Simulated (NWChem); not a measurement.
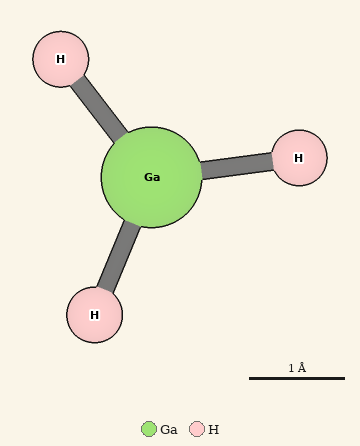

**Figure 1.** The input geometry (ball-and-stick view, seen on its broad side). Sticks mark near contacts. Bond lengths as drawn: Ga–H 1.57 Å.

## Single-point calculation, with input and output: GaH3

- system: GaH3, SMILES [GaH3]
- method: CCSD/STO-3G, RHF (NWChem 7.3.0)

The run did not end well. The geometry comes from this level: PBE0-D4/def2-TZVP.

Input file:
```
start job
title "GaH3 ccsd"
memory total 2200 mb
charge 0

geometry units angstrom noautosym nocenter noautoz
   load job.xyz
end

basis "ao basis" spherical bse
   * library STO-3G
end

scf
   nopen 0
   rhf
   thresh 1e-08
   maxiter 80
   print low
end

ccsd
   freeze core 9
   maxiter 60
end

task ccsd energy
```

File job.xyz:
```
4
GaH3 ccsd
Ga     0.013400    -0.014900    -0.004600
H      1.252400     0.343800     0.887700
H     -0.552100    -1.477800    -0.009700
H     -0.658400     1.088700    -0.893700
```

Machine: 1 thread of Intel Xeon (Sapphire Rapids), 16 GiB of memory available, shared host.

Run as:
```bash
nwchem job.nw > job.out
```

What the program printed:
```
Northwest Computational Chemistry Package (NWChem) 7.3.0
             --------------------------------------------------------

           Job information
           ---------------

    nwchem branch   = 7.3.0
    use scalapack   = T
    input           = job.nw
    prefix          = job.
    data base       = ./job.db
    status          = startup
    nproc           =        1

           Memory information
           ------------------

    heap     =     72089594 doubles =      550.0 Mbytes
    stack    =     72089599 doubles =      550.0 Mbytes
    global   =    144179200 doubles =     1100.0 Mbytes (distinct from heap & stack)
    total    =    288358393 doubles =     2200.0 Mbytes
    verify   = yes
    hardfail = no

           Directory information
           ---------------------

  0 permanent = .
  0 scratch   = .

                                NWChem Input Module
                                -------------------

                                     GaH3 ccsd
                                     ---------

 Scaling coordinates for geometry "geometry" by  1.889725989
 (inverse scale =  0.529177249)

                             Geometry "geometry" -> ""
                             -------------------------

 Output coordinates in angstroms (scale by  1.889725989 to convert to a.u.)

  No.       Tag          Charge          X              Y              Z
 ---- ---------------- ---------- -------------- -------------- --------------
    1 Ga                  31.0000     0.01340000    -0.01490000    -0.00460000
    2 H                    1.0000     1.25240000     0.34380000     0.88770000
    3 H                    1.0000    -0.55210000    -1.47780000    -0.00970000
    4 H                    1.0000    -0.65840000     1.08870000    -0.89370000

      Atomic Mass
      -----------

      Ga                68.925700
      H                  1.007825

 Effective nuclear repulsion energy (a.u.)      31.9625607263

            Nuclear Dipole moment (a.u.)
            ----------------------------
        X                 Y               Z
 ---------------- ---------------- ----------------
     0.8641716946    -0.9584690214    -0.2991436240

            XYZ format geometry
            -------------------
     4
 geometry
 Ga                    0.01340000    -0.01490000    -0.00460000
 H                     1.25240000     0.34380000     0.88770000
 H                    -0.55210000    -1.47780000    -0.00970000
 H                    -0.65840000     1.08870000    -0.89370000

 ==============================================================================
                                internuclear distances
 ------------------------------------------------------------------------------
       center one      |      center two      | atomic units |  angstroms
 ------------------------------------------------------------------------------
    2 H                |   1 Ga               |     2.96391  |     1.56843
    3 H                |   1 Ga               |     2.96385  |     1.56840
    4 H                |   1 Ga               |     2.96377  |     1.56836
 ------------------------------------------------------------------------------
                         number of included internuclear distances:          3
 ==============================================================================

 ==============================================================================
                                 internuclear angles
 ------------------------------------------------------------------------------
        center 1       |       center 2       |       center 3       |  degrees
 ------------------------------------------------------------------------------
    2 H                |   1 Ga               |   3 H                |   120.00
    2 H                |   1 Ga               |   4 H                |   120.00
    3 H                |   1 Ga               |   4 H                |   120.00
 ------------------------------------------------------------------------------
                            number of included internuclear angles:          3
 ==============================================================================

 Summary of "ao basis" -> "" (spherical)
 ------------------------------------------------------------------------------
       Tag                 Description            Shells   Functions and Types
 ---------------- ------------------------------  ------  ---------------------
 *                           STO-3G                   on all atoms

                      Basis "ao basis" -> "ao basis" (spherical)
                      -----
  [basis functions not shown]

 Summary of "ao basis" -> "ao basis" (spherical)
 ------------------------------------------------------------------------------
       Tag                 Description            Shells   Functions and Types
 ---------------- ------------------------------  ------  ---------------------
 Ga                          STO-3G                  8       18   4s3p1d
 H                           STO-3G                  1        1   1s

                                 NWChem SCF Module
                                 -----------------

                                     GaH3 ccsd

  ao basis        = "ao basis"
  functions       =    21
  atoms           =     4
  closed shells   =    17
  open shells     =     0
  charge          =   0.00
  wavefunction    = RHF
  input vectors   = atomic
  output vectors  = ./job.movecs
  use symmetry    = F
  symmetry adapt  = F

 Forming initial guess at       0.0s

 Starting SCF solution at       0.1s

  ga_iter_lsolve: convergence stagnant ... aborting solve

      Calculation failed to converge
      ------------------------------

       Final RHF  results
       ------------------

         Total SCF energy =  -1902.573432967291
      One-electron energy =  -2734.790434690151
      Two-electron energy =    800.254440996531
 Nuclear repulsion energy =     31.962560726330

        Time for solution =     11.0s

 ------------------------------------------------------------------------
 ccsd energy failed                                                                                 0
 ------------------------------------------------------------------------
 ------------------------------------------------------------------------
  current input line :
    27: task ccsd energy
 ------------------------------------------------------------------------
 ------------------------------------------------------------------------
 This type of error is most commonly associated with calculations not reaching convergence criteria
 ------------------------------------------------------------------------

0:ccsd energy failed:Received an Error in Communication
  Errorcode: -1
```

What the run reported:

- outcome: not converged
- basis functions: 21
- wall time: 12 s
- peak memory: 0.099 GiB

Diagnosis:

The run did not converge. Its last values are not results. Notes on the run: ccsd energy failed.
